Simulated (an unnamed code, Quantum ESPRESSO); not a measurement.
Below: the resistivity against temperature of MoW in the B2 ordering, space group Pm-3m.

Level of theory: DFT PBE, scalar-relativistic, plane waves, PAW, in the unnamed code. Run with cutoff 420 eV, 6×6×6 k-mesh, Fermi-Dirac occupations, smearing width 0.1 eV, 8×8×8 scattering mesh, electron occupations off, 2×2×2 q-mesh. The resistivity is not converged: the component that moves most changes by 33 % between the two finest meshes at 300 K. No spin–orbit coupling, which matters for W. The structure is a hand-built model.

The structure was built from a prototype and need not be the compound's stable phase.

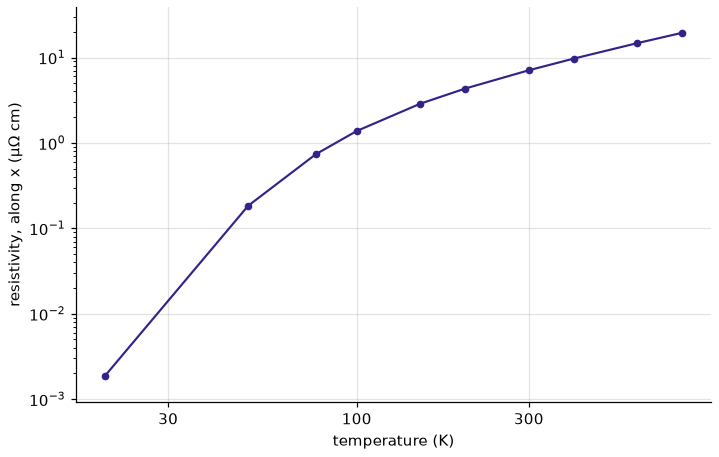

Resistivity, along x against temperature.

**Question.** Describe the result.

The resistivity, along x is 7.09 μΩ cm at 300 K, going as T^1.1 above 200 K. Above the Debye range the phonon population grows as T, and so does the scattering: the resistivity is close to linear in T.

The run (unnamed code, DFPT phonons and electron-phonon coupling, PBE, MoW, 2 atoms, k-mesh 6×6×6, cutoff 420 eV, q-mesh 2×2×2, dense mesh 8×8×8) took 22 s on 4 threads of Arm Neoverse V1, shared host.

[Hosts, paths, dates, database ids (printed as entryN), source tags and the programs' standing remarks are cut or masked in the printed files.]

[This study's Quantum ESPRESSO runs used version 7.5.]
